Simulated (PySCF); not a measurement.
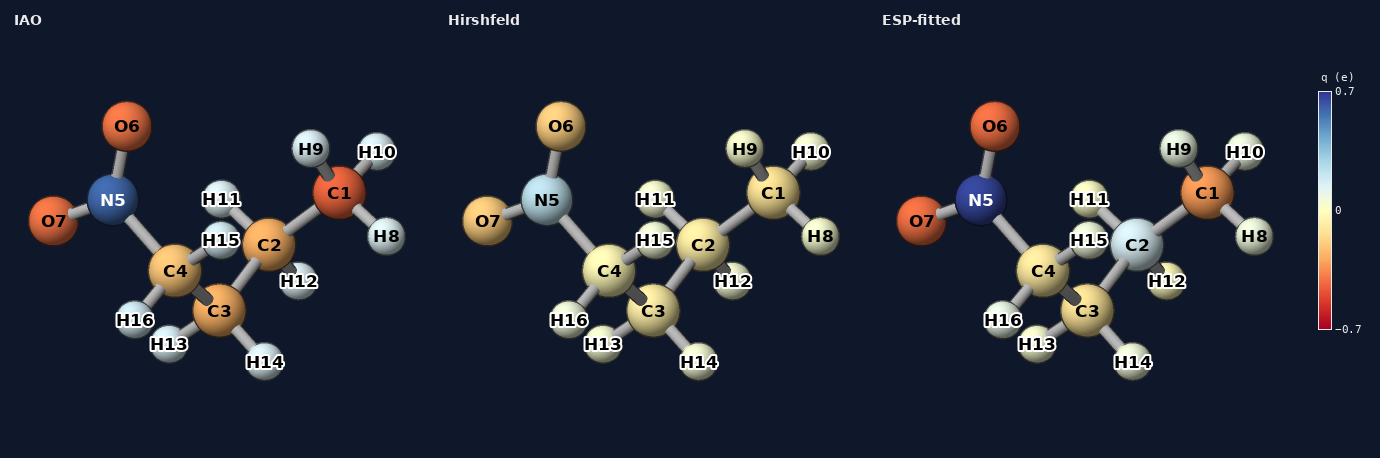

Atomic charges of one calculation by 3 schemes, on one colour scale. The computed structure is the end point of a PBE0-D3(BJ)/def2-SVP optimisation. No frequency run is at hand to confirm it as a minimum. Level of theory: PBE0/6-311+G(2d,p) (PySCF 2.14.0).

### Which scheme gives the most polar picture (largest mean size of the charges)?

The IAO charges are the largest in size here, and the Hirshfeld charges the smallest.

### On which atom do the schemes disagree most?

On N5 (from 0.22 to 0.66 e).

List the charges (e), one line for each set of equivalent atoms.

| atom | IAO | Hirshfeld | ESP-fitted |
| --- | --- | --- | --- |
| C1 | −0.43 | −0.12 | −0.31 |
| C2 | −0.26 | −0.07 | 0.16 |
| C3 | −0.26 | −0.07 | −0.11 |
| C4 | −0.21 | −0.02 | −0.09 |
| N5 | 0.58 | 0.22 | 0.66 |
| O6 | −0.39 | −0.18 | −0.41 |
| O7 | −0.40 | −0.19 | −0.41 |
| H8 | 0.13 | 0.04 | 0.07 |
| H9 | 0.14 | 0.04 | 0.09 |
| H10 | 0.15 | 0.05 | 0.08 |
| H11 | 0.14 | 0.04 | 0.02 |
| H12 | 0.14 | 0.05 | −0.01 |
| H13 | 0.16 | 0.05 | 0.04 |
| H14 | 0.15 | 0.05 | 0.07 |
| H15 | 0.17 | 0.06 | 0.07 |
| H16 | 0.18 | 0.07 | 0.09 |

Run time: the PBE0/6-311+G(2d,p) NMR shielding run behind this (16 atoms in its input) took 34 s (wall time) on one thread of Intel Xeon 6975P-C, with a peak memory of 1.1 GiB. The host was shared with other jobs, which can slow a run.
